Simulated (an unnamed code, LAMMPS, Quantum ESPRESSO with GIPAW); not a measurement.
# NMR parameters of a model of amorphous fluorine-doped silica, Si15F4O28, part 2 of 3

LAMMPS, the unnamed code and Quantum ESPRESSO with GIPAW; PBE.

So far: Melt and quench; DFT relaxation.

**2. DFT relaxation (continued)**

Level of this step: DFT, PBE, plane waves, PAW, scalar-relativistic, relaxation; PAW set soft_1 (unnamed code).

Relaxation path (22 of 23):

```tsv
step	energy less that of the first step (eV)	largest force component (eV/Å)	pressure (GPa)	volume (Å³)
1	0.0000	3.5716	4.93	635.89
2	-1.9379	2.5876	1.99	661.27
3	-3.4352	1.0081	0.97	669.52
4	-3.8828	0.2152	0.09	678.43
5	-3.9166	0.2855	-0.06	680.47
6	-3.9504	0.1520	-0.08	685.44
7	-3.9610	0.0267	0.02	684.41
8	-3.9616	0.0389	-0.12	685.78
9	-3.9623	0.0786	0.01	686.88
10	-3.9614	0.0774	-0.05	688.75
11	-3.9604	0.0542	-0.03	691.27
13	-3.9551	0.1136	-0.23	696.34
14	-3.9565	0.2848	-0.09	695.10
15	-3.9696	0.0609	0.04	693.95
16	-3.9771	0.0457	0.00	694.25
17	-3.9786	0.0226	0.00	694.29
18	-3.9783	0.0221	-0.06	694.54
19*	-4.2944	0.0237	0.67	694.54
20	-4.2868	0.2643	-0.54	714.39
21	-4.3366	0.0730	-0.02	711.48
22	-4.3379	0.0137	0.00	711.90
23*	-4.3844	0.0137	0.04	711.90
```

Relaxation steps marked * repeat the geometry before them on a plane-wave basis chosen anew for their cell, so energy and pressure can jump there. Other such steps can lie between the rows shown. Relaxation step 14 was tried and not accepted.

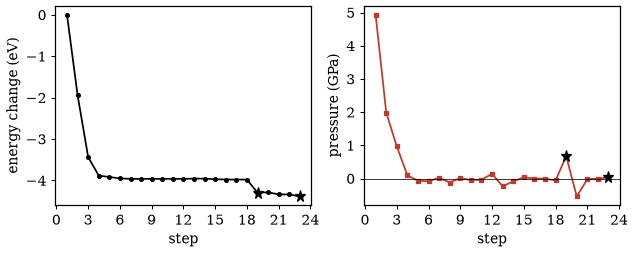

Energy and pressure along the relaxation. Stars mark steps on a basis chosen anew.

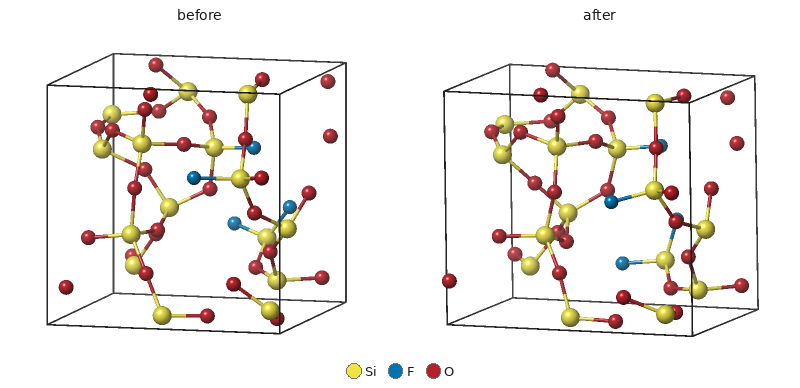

Before and after, at one scale. Bonds to atoms that aren't drawn are left out.

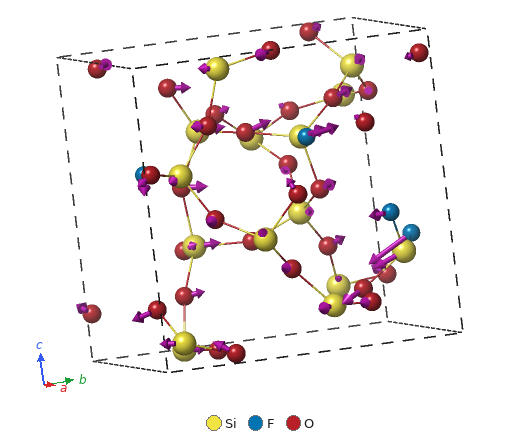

Displacements in the relaxation, scaled, measured against the changing cell; the longest in the cell stands for 1.94 Å. Bonds to atoms that aren't drawn are left out. Some periodic images of atoms are drawn too.

```tsv
cell as run	before	after	change
a (Å)	8.599	9.137	+6.3 %
b (Å)	8.599	9.283	+8.0 %
c (Å)	8.599	8.417	-2.1 %
α (°)	90.00	93.41	+3.8 %
β (°)	90.00	90.55	+0.6 %
γ (°)	90.00	92.71	+3.0 %
volume (Å³/atom)	13.53	15.15	+12.0 %
```

The atoms that moved most (Å, as changes of fractional coordinates times the final cell):

```tsv
atom	dx	dy	dz	length
F17	-0.144	-1.691	-0.937	1.939
F19	-0.350	1.269	0.208	1.333
O40	0.534	-0.916	-0.376	1.125
Si6	-0.049	-0.997	-0.403	1.076
O27	0.762	-0.702	-0.094	1.040
O34	-0.519	-0.727	-0.275	0.935
Si7	-0.291	0.858	0.135	0.916
O39	-0.637	0.638	0.122	0.910
```

**3. Electric field gradients**

Nuclei with spin above ½ feel the field gradient, which sets the width and offset of their lines. It is a ground-state property, so one SCF run gives it.

This step: DFT, PBE, plane waves, PAW, scalar-relativistic, field gradients; PAW set soft_1, on the relaxed atoms.

input.yaml

```yaml
crystal:
  lattice:
    - [9.13476165, -0.21811395, -0.04518187]
    - [-0.21811395, 9.27685598, -0.26295666]
    - [-0.04518187, -0.26295666, 8.41321527]
  atoms:
    - { symbol: Si, position: [0.78382887, 0.28584622, 0.95473631] }
    - { symbol: Si, position: [0.2988713, 0.39302136, 0.35201742] }
[... 39 atom lines left out ...]
    - { symbol: O, position: [0.121188, 0.35677365, 0.34379933] }
    - { symbol: O, position: [0.34513358, 0.37188147, 0.54253309] }
    - { symbol: O, position: [0.17487482, 0.50489036, 0.77472736] }
    - { symbol: O, position: [0.87589903, 0.23158638, 0.45762828] }
    - { symbol: O, position: [0.23394238, 0.82966851, 0.3119358] }
    - { symbol: O, position: [0.801867, 0.22631248, 0.76995313] }
  symmetry: { detect: false }
kpoints:
  mp_grid: { grid: [2, 2, 2] }
scf:
  occupations: { method: fixed }
hamiltonian:
  xc: pbe
  pseudopotentials: { kind: paw, frozen_core: stored, paw: { folder: soft_1 } }
output:
  forces: true
  stress: true
  efg: { quadrupole_moments_barn: { O: -0.02558 } }
  write_density: true
  write_potential: true
  elf: true
  volumetric_format: npy
```

On the command line:

```console
$ dft run input.yaml --threads 4 --pin off --max-ram 16384MiB --backend cpu --events-out ev --progress --plain --runs-dir out
```

Numbers of over 12 decimals in the logs are rounded to 6 here.

The log of the run:

```text
[... set-up, SCF cycles and energies left out ...]
--- PAW observables at the nuclei: V_zz in 10²¹ V/m², potentials from the cell's mean, atoms counted from 1 ---
  atom   1  Si V_zz =    -0.683829   η = 0.3433   by run symmetry: not_imposed
            electrostatic potential = -1352.201820 V   contact ρ = none
  atom   2  Si V_zz =    +1.784276   η = 0.6719   by run symmetry: not_imposed
            electrostatic potential = -1351.979223 V   contact ρ = none
  atom   3  Si V_zz =    +1.800110   η = 0.8251   by run symmetry: not_imposed
            electrostatic potential = -1352.777683 V   contact ρ = none
  atom   4  Si V_zz =    +1.156894   η = 0.4848   by run symmetry: not_imposed
            electrostatic potential = -1352.541118 V   contact ρ = none
  atom   5  Si V_zz =    -1.069580   η = 0.9611   by run symmetry: not_imposed
            electrostatic potential = -1352.622191 V   contact ρ = none
  atom   6  Si V_zz =    -1.679244   η = 0.1658   by run symmetry: not_imposed
            electrostatic potential = -1352.345457 V   contact ρ = none
  atom   7  Si V_zz =    +0.776431   η = 0.1985   by run symmetry: not_imposed
            electrostatic potential = -1352.576713 V   contact ρ = none
  atom   8  Si V_zz =    +1.251030   η = 0.5995   by run symmetry: not_imposed
            electrostatic potential = -1351.864382 V   contact ρ = none
  atom   9  Si V_zz =    +1.832552   η = 0.7326   by run symmetry: not_imposed
            electrostatic potential = -1352.383772 V   contact ρ = none
  atom  10  Si V_zz =    +2.406696   η = 0.5729   by run symmetry: not_imposed
            electrostatic potential = -1352.882463 V   contact ρ = none
  atom  11  Si V_zz =    -1.031598   η = 0.3069   by run symmetry: not_imposed
            electrostatic potential = -1352.482361 V   contact ρ = none
  atom  12  Si V_zz =    +0.978808   η = 0.5204   by run symmetry: not_imposed
            electrostatic potential = -1352.146105 V   contact ρ = none
  atom  13  Si V_zz =    +2.023636   η = 0.6578   by run symmetry: not_imposed
            electrostatic potential = -1352.912494 V   contact ρ = none
  atom  14  Si V_zz =    +0.993716   η = 0.7134   by run symmetry: not_imposed
            electrostatic potential = -1352.248711 V   contact ρ = none
  atom  15  Si V_zz =    +1.301862   η = 0.9831   by run symmetry: not_imposed
            electrostatic potential = -1352.547049 V   contact ρ = none
  atom  16  F  V_zz =   +11.608325   η = 0.0964   by run symmetry: not_imposed
            electrostatic potential = -733.314404 V   contact ρ = none
  atom  17  F  V_zz =   +11.750213   η = 0.1588   by run symmetry: not_imposed
            electrostatic potential = -733.048336 V   contact ρ = none
  atom  18  F  V_zz =   +11.913558   η = 0.0187   by run symmetry: not_imposed
            electrostatic potential = -733.520090 V   contact ρ = none
  atom  19  F  V_zz =   +11.897599   η = 0.0122   by run symmetry: not_imposed
            electrostatic potential = -733.557452 V   contact ρ = none
  atom  20  O  V_zz =   +12.095210   η = 0.1005   by run symmetry: not_imposed   C_q = -7.4811 MHz
            electrostatic potential = -617.122385 V   contact ρ = none
  atom  21  O  V_zz =   +12.745330   η = 0.1959   by run symmetry: not_imposed   C_q = -7.8833 MHz
            electrostatic potential = -616.990237 V   contact ρ = none
  atom  22  O  V_zz =   +10.597841   η = 0.0544   by run symmetry: not_imposed   C_q = -6.5550 MHz
            electrostatic potential = -617.258238 V   contact ρ = none
  atom  23  O  V_zz =   +10.247867   η = 0.2148   by run symmetry: not_imposed   C_q = -6.3385 MHz
            electrostatic potential = -617.244199 V   contact ρ = none
  atom  24  O  V_zz =    +9.523077   η = 0.2449   by run symmetry: not_imposed   C_q = -5.8902 MHz
            electrostatic potential = -617.436752 V   contact ρ = none
  atom  25  O  V_zz =   +10.276823   η = 0.1456   by run symmetry: not_imposed   C_q = -6.3564 MHz
[...]
atom  26  O  V_zz =    +9.366730   η = 0.3483   by run symmetry: not_imposed   C_q = -5.7935 MHz
[...]
atom  27  O  V_zz =    +9.806776   η = 0.3792   by run symmetry: not_imposed   C_q = -6.0657 MHz
[...]
atom  28  O  V_zz =    +9.015362   η = 0.4672   by run symmetry: not_imposed   C_q = -5.5762 MHz
[...]
atom  29  O  V_zz =    +9.494144   η = 0.1026   by run symmetry: not_imposed   C_q = -5.8723 MHz
[...]
atom  30  O  V_zz =    +9.378884   η = 0.4681   by run symmetry: not_imposed   C_q = -5.8010 MHz
[...]
atom  31  O  V_zz =    +9.517500   η = 0.3334   by run symmetry: not_imposed   C_q = -5.8868 MHz
[...]
atom  32  O  V_zz =   +11.846238   η = 0.1155   by run symmetry: not_imposed   C_q = -7.3272 MHz
[...]
atom  33  O  V_zz =    +9.240387   η = 0.2859   by run symmetry: not_imposed   C_q = -5.7154 MHz
[...]
atom  34  O  V_zz =    +8.820989   η = 0.3940   by run symmetry: not_imposed   C_q = -5.4560 MHz
[...]
atom  35  O  V_zz =   +10.236586   η = 0.2890   by run symmetry: not_imposed   C_q = -6.3316 MHz
[...]
atom  36  O  V_zz =   +11.165100   η = 0.0365   by run symmetry: not_imposed   C_q = -6.9059 MHz
[...]
atom  37  O  V_zz =    +8.948790   η = 0.2533   by run symmetry: not_imposed   C_q = -5.5350 MHz
[...]
atom  38  O  V_zz =    +9.395762   η = 0.1403   by run symmetry: not_imposed   C_q = -5.8115 MHz
[...]
atom  39  O  V_zz =   +11.093215   η = 0.0377   by run symmetry: not_imposed   C_q = -6.8614 MHz
[...]
atom  40  O  V_zz =    +9.191664   η = 0.2355   by run symmetry: not_imposed   C_q = -5.6852 MHz
            electrostatic potential = -617.105801 V   contact ρ = none
  atom  41  O  V_zz =   +10.357028   η = 0.2770   by run symmetry: not_imposed   C_q = -6.4060 MHz
            electrostatic potential = -617.229263 V   contact ρ = none
  atom  42  O  V_zz =   +10.946596   η = 0.1724   by run symmetry: not_imposed   C_q = -6.7707 MHz
            electrostatic potential = -617.145195 V   contact ρ = none
  atom  43  O  V_zz =   +12.203454   η = 0.2539   by run symmetry: not_imposed   C_q = -7.5481 MHz
            electrostatic potential = -617.001618 V   contact ρ = none
  atom  44  O  V_zz =    +9.429642   η = 0.3532   by run symmetry: not_imposed   C_q = -5.8324 MHz
            electrostatic potential = -617.388714 V   contact ρ = none
  atom  45  O  V_zz =   +10.614290   η = 0.1625   by run symmetry: not_imposed   C_q = -6.5652 MHz
            electrostatic potential = -617.134034 V   contact ρ = none
  atom  46  O  V_zz =    +9.212157   η = 0.5638   by run symmetry: not_imposed   C_q = -5.6979 MHz
            electrostatic potential = -617.376646 V   contact ρ = none
  atom  47  O  V_zz =   +11.501672   η = 0.0271   by run symmetry: not_imposed   C_q = -7.1140 MHz
            electrostatic potential = -617.010265 V   contact ρ = none
--- Band table (eV; the first three rows and the last of 8) ---
[...]
```

Run time: 34 s. Hardware: 4 threads of Arm Neoverse V1, shared host; peak memory 2.7 GiB; 2.2 min of CPU time.

The largest coupling is 7.9 MHz, on O21 (bridging Si-O-Si).

**4. Ground state in pw.x**

gipaw.x reads the ground state of pw.x, so the SCF is repeated there with files that carry the core reconstruction and a tight threshold. One k-point at (¼, ¼, ¼) stands for the zone, which converges faster than Γ at the same cost.

A patched development version of Quantum ESPRESSO. The PAW files were made with ld1.x from the pslibrary 1.0.0 recipes, with GIPAW reconstruction switched on.

scf.in

```
&control
  calculation = 'scf'
  prefix = 'x'
  outdir = './tmp/'
  pseudo_dir = './'
/
&system
  ibrav = 0
  nat = 47
  ntyp = 3
  ecutwfc = 50
  ecutrho = 330
  nbnd = 128
  nosym = .true.
/
&electrons
  conv_thr = 1.0d-09
  mixing_beta = 0.7
  electron_maxstep = 100
/
ATOMIC_SPECIES
  Si 28.085 Si.pbe-n-kjpaw_psl.1.0.0-gipaw.UPF
  F 18.998 F.pbe-n-kjpaw_psl.1.0.0-gipaw.UPF
  O 15.999 O.pbe-n-kjpaw_psl.1.0.0-gipaw.UPF
CELL_PARAMETERS angstrom
  9.13476165 -0.21811395 -0.04518187
  -0.21811395 9.27685598 -0.26295666
  -0.04518187 -0.26295666 8.41321527
ATOMIC_POSITIONS crystal
  Si 0.78382887 0.28584622 0.95473631
  Si 0.29887130 0.39302136 0.35201742
  Si 0.88648867 0.01877015 0.08577714
  Si 0.12089045 0.82222299 0.16244843
  Si 0.30072561 0.94795574 0.89268684
  Si 0.67680570 0.80472579 0.21709672
  Si 0.50358055 0.74447962 0.69252642
  Si 0.43393670 0.25660356 0.02234991
  Si 0.87437682 0.56304185 0.12762194
  Si 0.07338659 0.59991283 0.66281859
  Si 0.95651730 0.38353965 0.41196104
  Si 0.33772931 0.44620541 0.72874955
  Si 0.30878792 0.70912169 0.41188791
  Si 0.81728424 0.13403598 0.60050871
  Si 0.00022883 0.91497279 0.75263353
  F 0.72971482 0.79365203 0.39550697
  F 0.50418222 0.79822262 0.19588184
  F 0.65615182 0.07465758 0.54955714
  F 0.67595225 0.76341377 0.71174277
  O 0.37227845 0.34132219 0.87146230
  O 0.37945134 0.30269176 0.20515052
  O -0.00636481 0.73841612 0.74109000
  O 0.45913013 0.58160543 0.74121786
  O 0.90189007 0.94760881 0.90815380
  O 0.43559444 0.86860769 0.80799058
  O 0.45462408 0.77053470 0.51029884
  O 0.85707854 0.45102663 0.97018174
  O 0.95346477 0.48912165 0.57345872
  O 0.18591621 0.66744904 0.53885029
  O 0.88132340 0.19232740 0.07410462
  O 0.22042498 0.83299602 1.00558808
  O 0.61320974 0.27423052 0.01289698
  O 0.02101342 0.96376686 0.19218712
  O 0.73145158 -0.03995690 0.15773510
  O 0.86268550 0.46354259 0.28034257
  O 1.02296211 0.66894127 0.14120033
  O 0.34045729 0.55989027 0.30871268
  O 0.16993149 0.98401470 0.76722451
  O 0.37047346 0.09018882 0.99134723
  O 0.73487941 0.66580758 0.11680936
  O 0.92313063 -0.00214966 0.61034356
  O 0.12118800 0.35677365 0.34379933
  O 0.34513358 0.37188147 0.54253309
  O 0.17487482 0.50489036 0.77472736
  O 0.87589903 0.23158638 0.45762828
  O 0.23394238 0.82966851 0.31193580
  O 0.80186700 0.22631248 0.76995313
K_POINTS crystal
  1
  0.25 0.25 0.25 1
```

On the command line:

```console
$ mpirun -np 4 pw.x -in scf.in > scf.out
```

The log of the run:

```text
bravais-lattice index     =            0
     lattice parameter (alat)  =      17.2673  a.u.
     unit-cell volume          =    4804.1095 (a.u.)^3
     number of atoms/cell      =           47
     number of atomic types    =            3
     number of electrons       =       256.00
     number of Kohn-Sham states=          128
     kinetic-energy cutoff     =      50.0000  Ry
     charge density cutoff     =     330.0000  Ry
     scf convergence threshold =      1.0E-09
     mixing beta               =       0.7000
     number of iterations used =            8  plain     mixing
     Exchange-correlation= SLA-PW-PBX-PBC
                           (   1   4   3   4   0   0   0)
[...]
Si                4.00    28.08500     Si( 1.00)
     F                 7.00    18.99800     F ( 1.00)
     O                 6.00    15.99900     O ( 1.00)

     No symmetry found
[...]
number of k points=     1
[...]
Dense  grid:   486333 G-vectors     FFT dimensions: ( 100, 108,  96)

     Smooth grid:   229459 G-vectors     FFT dimensions: (  80,  80,  72)

     Check: negative core charge=   -0.000003

     Initial potential from superposition of free atoms

     starting charge     255.9916, renormalised to     256.0000
     Starting wfcs are  188 randomized atomic wfcs

     Self-consistent Calculation

     iteration #  1     ecut=    50.00 Ry     beta= 0.70
     Davidson diagonalization with overlap
     ethr =  1.00E-02,  avg # of iterations =  2.0

     total energy              =   -2099.58172452 Ry
     estimated scf accuracy    <      14.84536676 Ry

     iteration #  2     ecut=    50.00 Ry     beta= 0.70
     Davidson diagonalization with overlap
     ethr =  5.80E-03,  avg # of iterations =  6.0

     total energy              =   -2108.38209148 Ry
     estimated scf accuracy    <       8.00723282 Ry

     iteration #  3     ecut=    50.00 Ry     beta= 0.70
     Davidson diagonalization with overlap
     ethr =  3.13E-03,  avg # of iterations =  2.0

     total energy              =   -2108.36315520 Ry
     estimated scf accuracy    <       1.84625925 Ry

     iteration #  4     ecut=    50.00 Ry     beta= 0.70
     Davidson diagonalization with overlap
     ethr =  7.21E-04,  avg # of iterations =  5.0

     total energy              =   -2109.75490820 Ry
     estimated scf accuracy    <       0.14718313 Ry

     iteration #  5     ecut=    50.00 Ry     beta= 0.70
     Davidson diagonalization with overlap
     ethr =  5.75E-05,  avg # of iterations =  6.0

     total energy              =   -2109.80052845 Ry
     estimated scf accuracy    <       0.18617442 Ry

     iteration #  6     ecut=    50.00 Ry     beta= 0.70
     Davidson diagonalization with overlap
     ethr =  5.75E-05,  avg # of iterations =  4.0

     total energy              =   -2109.81790207 Ry
     estimated scf accuracy    <       0.01613572 Ry

[...]
total energy              =   -2109.84958486 Ry
[...]
iteration # 23     ecut=    50.00 Ry     beta= 0.70
     Davidson diagonalization with overlap
     ethr =  3.56E-12,  avg # of iterations =  2.0

     total energy              =   -2109.84958486 Ry
     estimated scf accuracy    <          9.3E-09 Ry

     iteration # 24     ecut=    50.00 Ry     beta= 0.70
     Davidson diagonalization with overlap
     ethr =  3.56E-12,  avg # of iterations =  8.0

     total energy              =   -2109.84958486 Ry
     estimated scf accuracy    <          2.0E-09 Ry

     iteration # 25     ecut=    50.00 Ry     beta= 0.70
     Davidson diagonalization with overlap
     ethr =  7.98E-13,  avg # of iterations =  6.0

     End of self-consistent calculation
     [one-electron energies left out]

!    total energy              =   -2109.84958487 Ry
     total all-electron energy =    -13719.401282 Ry
     estimated scf accuracy    <          6.8E-10 Ry

     The total energy is the sum of the following terms:
     one-electron contribution =    -889.85464596 Ry
     hartree contribution      =     575.47102085 Ry
     xc contribution           =    -345.23518741 Ry
     ewald contribution        =    -604.03413959 Ry
     one-center paw contrib.   =    -846.19663275 Ry

     convergence has been achieved in  25 iterations
[...]
JOB DONE.
```

(Continued in part 3 of 3.)

[Banner, clock, file and message-heading lines were taken out of the pw.x and gipaw.x logs.]

[Logs are printed without paths, hosts, clocks, repeated set-up lines and the standing remarks that a program may print on its own settings, such as how far it seeks lower states.]

[Hosts, paths, dates, database ids (printed as entryN), source tags and the programs' standing remarks are cut or masked in the printed files.]

[Where a shifted k mesh is named, it is that of the shielding runs; field gradients and relaxations by the unnamed code can have run on the unshifted mesh.]

[This study's Quantum ESPRESSO runs used a patched development version (8.0dev).]
